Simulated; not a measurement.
# Layer-resolved density of states of Hf₂C(OH)₂ MXene bilayer

The density of states of Hf₂C(OH)₂ MXene bilayer, projected onto the atoms of each layer (PBE-D3(BJ), 18 × 18 k-points in the plane). Symbols along the top name the layers, the dashed line is the Fermi level. The brightest or darkest 1 % of values share one colour.

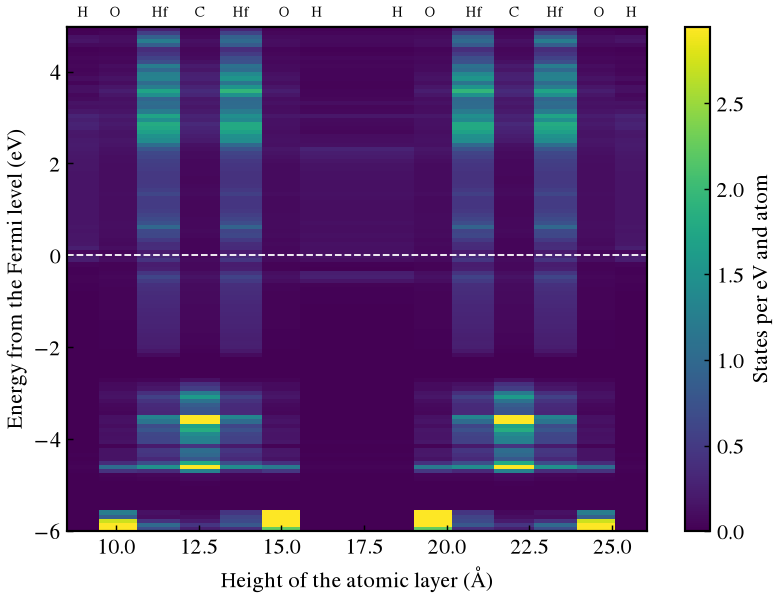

Within 1 eV of the Fermi level the Hf layers at 11.3, 13.8, 20.8 and 23.3 Å have the most states, 0.48 per eV and atom, and several layers, among them the O one at 10.0 Å, the fewest, 0.07. Spin–orbit coupling is left out. The sheet is a model: the run doesn't tell whether it can be made.

Values given without a source come from calculations.

Run time: 72 s on 4 threads of Intel Xeon Platinum 8559C (Emerald Rapids), shared host (SCF, bands and DOS, PBE-D3(BJ), Hf2H2CO2, 14 atoms, k-mesh 18×18×1, cutoff 420 eV).
